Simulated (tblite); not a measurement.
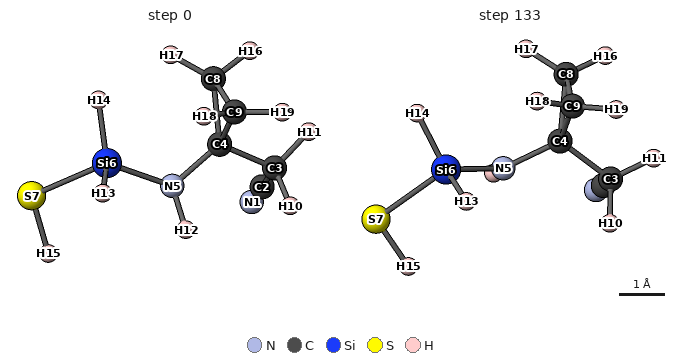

The structure of C$_{5}$H$_{10}$N$_{2}$SSi before (left) and after (right) a relaxation, at one scale.

A ball-and-stick model, seen from a free direction.

Computed with GFN2-xTB geometry optimisation, gas phase in tblite. 

Question: What changed between the two?

Answer: The energy falls by 0.794 eV in 133 geometry steps. The largest move after the best rigid fit is that of H12, 2.02 Å. Largest moves by element: H 2.02 Å, S 0.62 Å, N 0.49 Å, C 0.33 Å, Si 0.19 Å. Near-neighbour distances that change, for instance: S7–H15 1.412 → 1.323 Å, C8–H16 1.134 → 1.079 Å, N5–H12 1.046 → 1.013 Å, C9–H19 1.111 → 1.080 Å. Among the angles between lasting bonds that change: C4–N5–Si6 117.9° → 126.2°, Si6–S7–H15 104.9° → 96.9°, C4–C8–H17 124.6° → 117.4°.

The GFN2-xTB geometry optimisation behind this (19 atoms in its input) needed 2.1 s of wall time on one thread of Arm Neoverse N1, with a peak memory of 0.18 GiB. The host was shared with other jobs.
